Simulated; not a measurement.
# AlN (honeycomb monolayer): band edges against the vacuum level, part 2 of 2

How far do hybrids and GW move each band edge of AlN (honeycomb monolayer) on an absolute scale?

Density functionals and G0W0, plane waves, PAW, Coulomb interaction cut off across the vacuum. Known limits of the many-body steps: not at the basis limit; coarse mesh for a sheet.

So far. Step 5 (PBE0, 6×6×1 mesh): The gap stands +1.84 eV against PBE. Step 6 (G0W0@PBE, 66 bands, 6×6×1 mesh): The gap on the mesh goes from 2.90 eV to 4.96 eV, a correction of +2.06 eV. Between the two edge states, bare exchange in place of the xc potential would open the gap by 7.20 eV, and correlation takes back 5.14 eV.

### 7. G0W0@PBE, 180 bands, 6×6×1 mesh

Level of this step: G0W0 on PBE, plane waves, PAW; PAW set soft_1.

Bands and screening cutoff are moved together, since each hides the error of the other.

input.yaml reads:

```yaml
crystal:
  lattice:
    - [3.1264613863, 0.0, 0.0]
    - [-1.5632306931, 2.7075949845, 0.0]
    - [0.0, 0.0, 23.2]
  atoms:
    - { symbol: Al, position: [0.3333333333, 0.6666666667, 0.5000000517] }
    - { symbol: "N", position: [0.6666666667, 0.3333333333, 0.4999999483] }
  periodic: [true, true, false]
kpoints:
  mp_grid: { grid: [6, 6, 1] }
hamiltonian:
  xc: pbe
  pseudopotentials: { kind: paw, paw: { folder: soft_1 } }
scf:
  occupations: { method: fixed }
gw:
  n_empty_bands: 176
  ecut_chi: 54.0
  qp_bands: [v2, c2]
  qp_kpoints: band_edges
  screening: { model: contour_deformation }
```

Started as:

```sh
> dft run input.yaml --threads 4 --pin off --max-ram 17510MiB --backend cpu --events-out ev --progress --plain --runs-dir out
```

Numbers of over 12 decimals in the logs are rounded to 6 here.

The program printed:

```text
[...]
Crystal: 2 atoms, lattice volume = 196.392 Å³
Basis set: ecut = 420 eV, 3809 PW (Γ)
Bands: 8, of which v1, the nominal top of the filled ones, is band 4 counted from 1 (3 counted from 0)
Symmetry: 12 space group operations
[...]
k-points: 7 of 36 (time reversal used)
[...]
1     6     -0.0202    -2.2545    -1.2824    -4.2989  0.8886     0.7489     0.7418  root
[...]
6     3     -8.9131   -20.3370     3.8236   -15.0780  0.7371   -10.4173   -10.3485  root
     6     4     -5.3167   -19.5489     2.7534   -15.6268  0.7713    -6.5109    -6.4854  root
     6     5      0.7142    -3.9205    -3.2046    -8.3349  0.8158     1.9515     1.9240  root
     6     6      2.7684    -5.2378    -3.6060   -10.2377  0.7668     4.2355     4.1623  root
[key lines of the parts left out:]
SCF converged after 8 iterations
Free energy (F): -923.239321 eV
Fermi energy:    -5.316670 eV
```

Elapsed: 20 s, on 4 threads of Arm Neoverse V1, shared host; peak memory 1 GiB; 74 s of CPU time.

This step gave:

```yaml
bands_summed: 180
plane_waves_in_the_screening_matrix: 153
g0w0_gap_on_the_mesh: 5.081 eV
k_of_the_valence_top: 0.3333, 0.3333, 0
k_of_the_conduction_bottom: 0, 0, 0
starting_gap_on_the_mesh: 2.905 eV
least_direct_g0w0_gap_on_the_computed_points: 5.654 eV
```

Against the run with 6×6×1 mesh, 62 empty bands, screening to 27 eV, PAW set soft_1 files, the gap moves by +0.12 eV.

### 8. G0W0@PBE, 384 bands, 6×6×1 mesh

Changes to input.yaml since step 7:

```diff
@@ -16,5 +16,6 @@
   occupations: { method: fixed }
+  convergence: { dr2_threshold: 1.0e-10 }
 gw:
-  n_empty_bands: 176
-  ecut_chi: 54.0
+  n_empty_bands: 380
+  ecut_chi: 90.0
   qp_bands: [v2, c2]
```

The program printed:

```text
[...]
Crystal: 2 atoms, lattice volume = 196.392 Å³
Basis set: ecut = 420 eV, 3809 PW (Γ)
Bands: 8, of which v1, the nominal top of the filled ones, is band 4 counted from 1 (3 counted from 0)
Symmetry: 12 space group operations
[...]
k-points: 7 of 36 (time reversal used)
[...]
1     6     -0.0202    -2.2548    -1.3384    -4.2994  0.8884     0.6918     0.6860  root
[...]
6     3     -8.9134   -20.3371     3.6420   -15.0780  0.7356   -10.6189   -10.5304  root
     6     4     -5.3169   -19.5490     2.5252   -15.6268  0.7658    -6.7514    -6.7138  root
     6     5      0.7140    -3.9205    -3.2701    -8.3349  0.8164     1.8821     1.8582  root
     6     6      2.7682    -5.2379    -3.7217   -10.2378  0.7666     4.1065     4.0465  root
[key lines of the parts left out:]
SCF converged after 10 iterations
Free energy (F): -923.239321 eV
Fermi energy:    -5.316924 eV
```

Elapsed: 91 s, on 4 threads; peak memory 2.5 GiB.

This step gave:

* bands summed: 384
* plane waves in the screening matrix: 413
* G0W0 gap on the mesh: 5.309 eV
* k of the valence top: 0.3333, 0.3333, 0
* k of the conduction bottom: 0, 0, 0
* starting gap on the mesh: 2.905 eV
* least direct G0W0 gap on the computed points: 5.954 eV

Against the run with 6×6×1 mesh, 176 empty bands, screening to 54 eV, PAW set soft_1 files, the gap moves by +0.23 eV.

### 9. G0W0@PBE, 703 bands, 6×6×1 mesh

Changes to input.yaml since step 8:

```diff
@@ -16,6 +16,5 @@
   occupations: { method: fixed }
-  convergence: { dr2_threshold: 1.0e-10 }
 gw:
-  n_empty_bands: 380
-  ecut_chi: 90.0
+  n_empty_bands: 699
+  ecut_chi: 135.0
   qp_bands: [v2, c2]
```

The program printed:

```text
[...]
Crystal: 2 atoms, lattice volume = 196.392 Å³
Basis set: ecut = 420 eV, 3809 PW (Γ)
Bands: 8, of which v1, the nominal top of the filled ones, is band 4 counted from 1 (3 counted from 0)
Symmetry: 12 space group operations
[...]
k-points: 7 of 36 (time reversal used)
[...]
5     6      1.4340    -4.4458    -3.0725    -8.6577  0.8148     2.6007     2.5733  root
     6     3     -8.9131   -20.3370     3.5113   -15.0780  0.7339   -10.7664   -10.6608  root ?
     6     4     -5.3167   -19.5489     2.3545   -15.6268  0.7624    -6.9335    -6.8843  root
     6     5      0.7142    -3.9205    -3.2970    -8.3349  0.8168     1.8541     1.8315  root
     6     6      2.7684    -5.2378    -3.7960   -10.2377  0.7662     4.0228     3.9723  root
[key lines of the parts left out:]
SCF converged after 8 iterations
Free energy (F): -923.239321 eV
Fermi energy:    -5.316670 eV
```

The job ended after 5.8 min (4 threads; peak memory 5.7 GiB; 22 min of CPU time).

This step gave:

```yaml
bands_summed: 703
plane_waves_in_the_screening_matrix: 649
g0w0_gap_on_the_mesh: 5.448 eV
k_of_the_valence_top: 0.3333, 0.3333, 0
k_of_the_conduction_bottom: 0, 0, 0
starting_gap_on_the_mesh: 2.905 eV
least_direct_g0w0_gap_on_the_computed_points: 6.134 eV
```

Against the run with 6×6×1 mesh, 380 empty bands, screening to 90 eV, PAW set soft_1 files, the gap moves by +0.14 eV.

### 10. Edges on one scale

Energies in eV below the vacuum level of the top face. Times are wall times on 4 threads of Arm Neoverse V1, shared host, good to a factor of about two.

| level | mesh | ionisation potential | electron affinity | difference | time |
| --- | --- | --- | --- | --- | --- |
| PBE | 9×9×1 | 5.32 | 2.41 | 2.91 | 1.8 s |
| r2SCAN | 9×9×1 | 5.54 | 2.14 | 3.40 | 3.7 s |
| HSE06 | 6×6×1 | 6.05 | 2.04 | 4.02 | 14 s |
| PBE0 | 6×6×1 | 6.45 | 1.70 | 4.74 | 15 s |
| G0W0@PBE, 66 bands | 6×6×1 | 6.31 | 1.35 | 4.96 | 5.3 s |
| G0W0@PBE, 180 bands | 6×6×1 | 6.49 | 1.40 | 5.08 | 20 s |
| G0W0@PBE, 384 bands | 6×6×1 | 6.71 | 1.40 | 5.31 | 91 s |
| G0W0@PBE, 703 bands | 6×6×1 | 6.88 | 1.44 | 5.45 | 5.8 min |

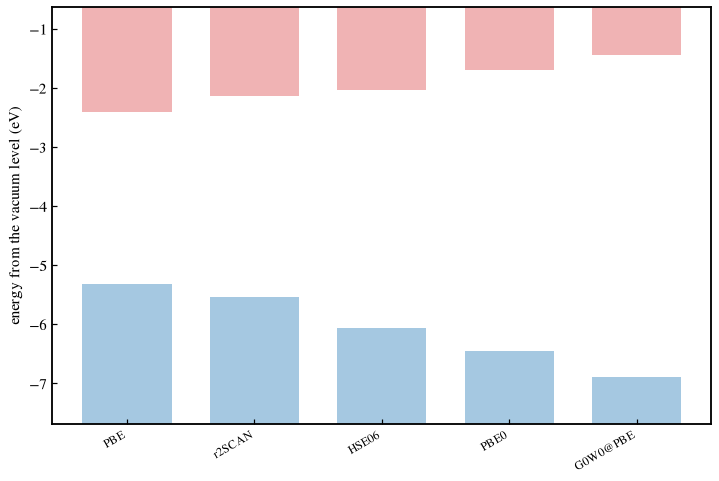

Valence (lower) and conduction (upper) bands against the vacuum level.

### 11. What came out

```yaml
pbe: IP 5.32 eV, EA 2.41 eV
r2scan: IP 5.54 eV, EA 2.14 eV
hse06: IP 6.05 eV, EA 2.04 eV
pbe0: IP 6.45 eV, EA 1.70 eV
g0w0_pbe_703_bands_short_of_the_band_limit: IP 6.88 eV, EA 1.44 eV
estimated_g0w0_limit: IP 7.09 eV, EA 1.47 eV
known_limits: not at the basis limit; coarse mesh for a sheet
```

What this shows: From 66 to 703 bands the ionisation potential grows by +0.57 eV while the gap changes by +0.49 eV. A line in one over the bands estimates limits of 7.09 eV and 1.47 eV; the pair below gives 6.92 eV for the first, so the estimate is still climbing and is likely low. Against PBE, G0W0 at that limit moves the valence edge by −1.77 eV and the conduction edge by +0.94 eV. Absolute G0W0 levels, the valence edge above all, usually converge more slowly with bands than the gap, and all values hold for this one mesh. The mesh in the plane is coarse for a sheet; gap and any exciton binding can still move on denser ones.

[Paths, hosts, dates, memory and timing lines, banners, echoed tables and standing remarks are left out of the program output.]

[Logs are printed without paths, hosts, clocks, repeated set-up lines and the standing remarks that a program may print on its own settings, such as how far it seeks lower states.]

[Runs of the session that timed out or met a known fault of the program may be left out.]

[Cells called generated may have been cut or substituted from an entry of the Crystallography Open Database or the Materials Project.]

[Hosts, paths, dates, database ids (printed as entryN), source tags and the programs' standing remarks are cut or masked in the printed files.]
